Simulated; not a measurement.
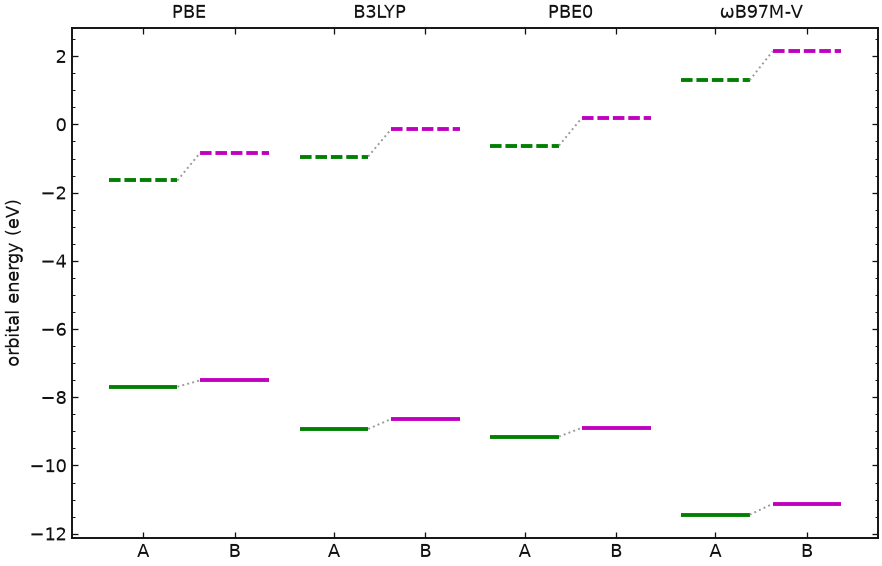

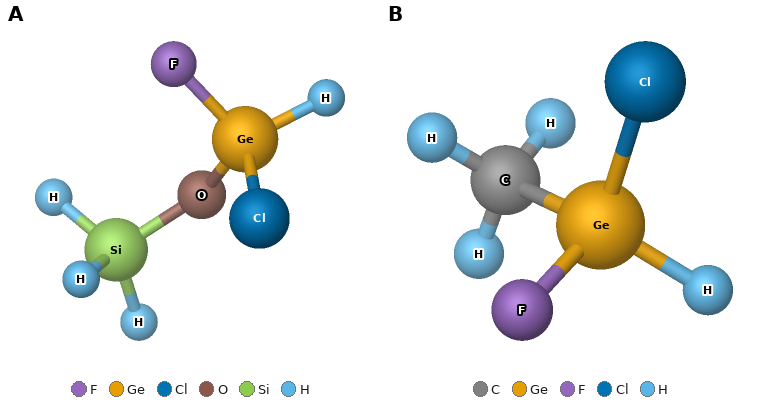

One change: A, GeSiH₄OClF (SMILES [F][Ge@@H]([Cl])[O][SiH3]), becomes B, CH₄ClFGe (SMILES [CH3][Ge@H]([F])[Cl]). SiH₃O (bound through O) on Ge is replaced by CH₃. HOMO (solid) and LUMO (dashed) computed in def2-TZVPP at PBE0-D4/def2-TZVP geometries, both minima by their frequencies, gas phase. Empty levels above zero depend strongly on the basis.

Q: What does the change do to HOMO and LUMO?

A: PBE: the HOMO rises by 0.19 eV, the LUMO rises by 0.82 eV, and the separation goes from 6.05 to 6.68 eV. B3LYP: the HOMO rises by 0.29 eV, the LUMO rises by 0.80 eV, and the separation goes from 7.99 to 8.50 eV. PBE0: the HOMO rises by 0.26 eV, the LUMO rises by 0.81 eV, and the separation goes from 8.53 to 9.09 eV. ωB97M-V: the HOMO rises by 0.32 eV, the LUMO rises by 0.85 eV, and the separation goes from 12.74 to 13.27 eV.

Q: Do the functionals agree on the effect?

A: They agree on the direction for both levels; the HOMO shift lies between 0.19 and 0.32 eV and the LUMO shift between 0.80 and 0.85 eV, while the separations themselves differ by up to 6.7 eV between functionals.

Note: one conformer of each flexible molecule.
